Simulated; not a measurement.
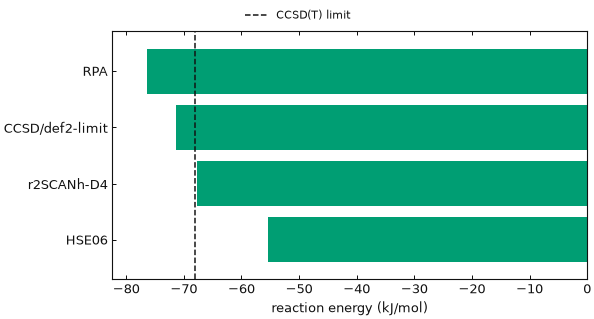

Electronic reaction energy of SnSi₂H₈ ([SiH3][SnH2][SiH3]) + SiNH₄OCl (N[SiH](O)Cl) → Si₂NH₆OCl (N[SiH](Cl)O[SiH3]) + SnSiH₆ ([SiH3][SnH3]) (SMILES in brackets) at several levels (functionals in def2-TZVPP unless a basis is named), isolated molecules at PBE0-D4 triple-zeta geometries, minima by their frequencies, no zero-point or thermal terms. The line is frozen-core CCSD(T) at the basis limit (MP2 extrapolated from triple and quadruple zeta, plus CCSD(T) less MP2 in a smaller set). RPA holds a correlation term that converges slowly with the basis, so part of the distance to the limit is basis error. No dispersion term is added to HSE06. Core potentials past Kr. The limit lies 4.6 kJ/mol from CCSD(T)/def2-TZVPP, so the line itself is uncertain by a part of that.

What do zero-point energy and temperature add?

Zero-point change −5.8 kJ/mol; at 298.15 K and 1 bar the CCSD(T) limit plus thermal terms gives an enthalpy of reaction of −74.4 and a free energy of −74.2 kJ/mol (harmonic PBE0-D4 modes, ideal gas).

Give the values.

| level | kJ/mol | less CCSD(T) limit |
| --- | --- | --- |
| RPA | −76.3 | −8.3 |
| CCSD/def2-limit | −71.3 | −3.3 |
| r2SCANh-D4 | −67.7 | 0.4 |
| HSE06 | −55.4 | 12.6 |
| CCSD(T) limit | −68.1 | 0.0 |

Note: outer-core shells are correlated without core-valence functions, which makes the correlated values less sure; spin-orbit coupling is left out, and with Sn it can shift these values; one conformer of each flexible molecule.
